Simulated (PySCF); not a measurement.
# One shape, several levels: P4SO2 (PP3SOO nortricyclane)

We compute a comparison of 4 runs (HF/3-21G, HF/cc-pVDZ, B3LYP/6-31G*, TPSSh/6-311G**) of P4SO2 (PP3SOO nortricyclane). The job is set up through a Python script.

Program for the calculation: PySCF 2.14.0.

### Step 1. The system as given

The species is P4SO2 (7 atoms), meant as a singlet with charge 0. The shape is that of a GFN2-xTB optimisation.

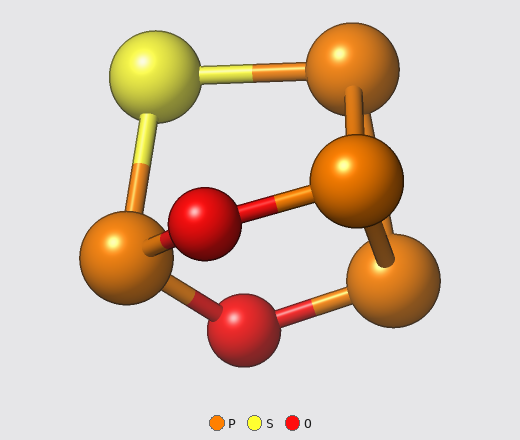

The structure, seen from a chosen angle (phosphorus orange, sulfur yellow, oxygen red).

### Step 2. Energy and gradient at HF/3-21G (run 1)

input.py reads:

```python
import pyscf.grad
from pyscf import gto

mol = gto.M(
    atom='''
P     -0.376112    -2.870740     0.279868
S     -3.664803    -0.542899    -0.274558
P     -1.676527     2.895438    -0.469597
P      1.980943     1.419052    -2.138830
O      1.277323    -1.638222    -2.016867
P      1.593360     1.882602     2.104153
O      0.865797    -1.145212     2.515830
''',
    max_memory=1860,
    unit='bohr',
    charge=0,
    basis='3-21g',
    verbose=4,
)

myscf = mol.RHF()
myscf.conv_tol = 1e-10
myscf.kernel()
if not myscf.converged:
    myscf = myscf.newton().run(myscf.mo_coeff, myscf.mo_occ)

e_tot = myscf.e_tot
print('Final energy', e_tot)
grad = myscf.Gradients().kernel()
myscf.analyze()
```

Run with:

```console
$ OMP_NUM_THREADS=1 python input.py
```

The program printed:

```text
PySCF version 2.14.0

[... 81 lines left out ...]
Total Energy =                       -1900.475143212575858
[... 12 lines left out ...]
MO #6   energy= -20.5372000927447  occ= 2
[... 10 lines left out ...]
MO #17  energy= -5.49630131823365  occ= 2
[... 10 lines left out ...]
MO #28  energy= -1.49222823301889  occ= 2
[... 10 lines left out ...]
MO #39  energy= -0.563014990693599 occ= 2
[... 10 lines left out ...]
MO #50  energy= 0.0902206942608128 occ= 0
[... 10 lines left out ...]
MO #61  energy= 0.608502528132146  occ= 0
[... 10 lines left out ...]
MO #72  energy= 0.775633752458256  occ= 0
[... 10 lines left out ...]
MO #83  energy= 3.31373626744293   occ= 0
[... 93 lines left out ...]
Dipole moment(X, Y, Z, Debye):  1.54631,  0.18229,  0.12065
```

Wall time 13 s (1 thread of Intel Xeon at 2.50GHz (Skylake/Cascade Lake), shared host); peak memory 0.17 GiB.

### Step 3. Energy and forces at HF/cc-pVDZ (run 2)

input.py reads:

```python
# PP3SOO nortricyclane
from pyscf import gto, scf

system = gto.Mole()
system.atom = '''
P     -0.376112    -2.870740     0.279868
S     -3.664803    -0.542899    -0.274558
P     -1.676527     2.895438    -0.469597
P      1.980943     1.419052    -2.138830
O      1.277323    -1.638222    -2.016867
P      1.593360     1.882602     2.104153
O      0.865797    -1.145212     2.515830
'''
system.spin = 0
system.basis = 'cc-pvdz'
system.unit = 'bohr'
system.max_memory = 1860
system.verbose = 4
system.build()

calc0 = scf.RHF(system)
calc0.conv_tol = 1e-10
calc0.kernel()
if not calc0.converged:
    calc0 = calc0.newton().run(calc0.mo_coeff, calc0.mo_occ)

e_tot = calc0.e_tot
print('E = %.10f Eh' % e_tot)
grad = calc0.nuc_grad_method().kernel()
calc0.analyze()
```

Run with:

```console
$ OMP_NUM_THREADS=1 python input.py
```

The program printed:

```text
PySCF version 2.14.0

[... 84 lines left out ...]
Two-electron Energy =                 1504.408811234394534
[... 16 lines left out ...]
MO #13  energy= -6.65980123173633  occ= 2
[... 14 lines left out ...]
MO #28  energy= -1.45097423846816  occ= 2
[... 14 lines left out ...]
MO #43  energy= -0.420509351171242 occ= 2
[... 14 lines left out ...]
MO #58  energy= 0.446657529196821  occ= 0
[... 14 lines left out ...]
MO #73  energy= 0.661176518813813  occ= 0
[... 14 lines left out ...]
MO #88  energy= 0.983030600622058  occ= 0
[... 14 lines left out ...]
MO #103 energy= 1.49514047423542   occ= 0
[... 14 lines left out ...]
MO #118 energy= 3.44799766590196   occ= 0
[... 128 lines left out ...]
Dipole moment(X, Y, Z, Debye):  0.79880,  0.60099,  0.00719
```

It took 1.8 min on 1 thread of Intel Xeon at 2.50GHz (Skylake/Cascade Lake), shared host; peak memory 0.3 GiB.

Run 3 isn't shown in full; the table further down has it.

### Step 4. Energy and forces at TPSSh/6-311G(d,p) (run 4)

run.py reads:

```python
from pyscf import gto, dft

mol = gto.M(
    atom='''
P       -0.199030      -1.519130       0.148100
S       -1.939330      -0.287290      -0.145290
P       -0.887180       1.532200      -0.248500
P        1.048270       0.750930      -1.131820
O        0.675930      -0.866910      -1.067280
P        0.843170       0.996230       1.113470
O        0.458160      -0.606020       1.331320
''',
    verbose=3,
    basis='6-311g**',
    spin=0,
    max_memory=1860,
)

ks = dft.RKS(mol)
ks.xc = 'tpssh'
ks.grids.level = 5
ks.conv_tol = 1e-10
ks.kernel()
if not ks.converged:
    ks = ks.newton().run(ks.mo_coeff, ks.mo_occ)

e_final = ks.e_tot
print('Final energy', e_final)
grad = ks.nuc_grad_method().kernel()
dip = ks.dip_moment()
pop, q = ks.mulliken_pop()
```

Run with:

```console
$ OMP_NUM_THREADS=1 python run.py
```

The program printed:

```text
converged SCF energy = -1914.30422897315
Final energy -1914.3042289731507
[... 10 lines left out ...]
Dipole moment(X, Y, Z, Debye):  0.78022,  0.43159,  0.02384
[... 174 lines left out ...]
charge of    6O =     -0.62674
```

Run time: 8 min. Hardware: 1 thread of Intel Xeon at 2.50GHz (Skylake/Cascade Lake), shared host; peak memory 2.1 GiB.

### Step 5. The series

```tsv
run	level	integration grid	energy (Eh)	dipole moment (D)	HOMO energy (eV)	LUMO energy (eV)	wall time
1	HF/3-21G	–	-1900.475143	1.56	-9.95	1.32	13 s
2	HF/cc-pVDZ	–	-1910.303087	1.00	-9.34	1.79	1.8 min
3	B3LYP/6-31G* (spherical functions)	5	-1914.125913	0.93	-6.96	-2.04	3.6 min
4	TPSSh/6-311G**	5	-1914.304229	0.89	-6.84	-2.51	8 min
```

### Step 6. Outcome

| quantity | value |
| --- | --- |
| run 4: total energy | -1914.30423 Eh |
| run 4: dipole moment | 0.89 D |
| run 4: HOMO energy | -6.84 eV |
| run 4: LUMO energy | -2.51 eV |
| run 4: HOMO–LUMO gap | 4.33 eV |
| run 4: largest force on an atom | 1.029 eV/Å |

What this shows: The dipole moment (its size) runs from 0.89 D (TPSSh/6-311G**) to 1.56 D (HF/3-21G). The two ends differ in method and basis. The HOMO–LUMO gap runs from 4.33 eV (TPSSh/6-311G**) to 11.27 eV (HF/3-21G). Totals of different functionals can't be ranked against each other. All runs together took 14 min, the longest 8 min.
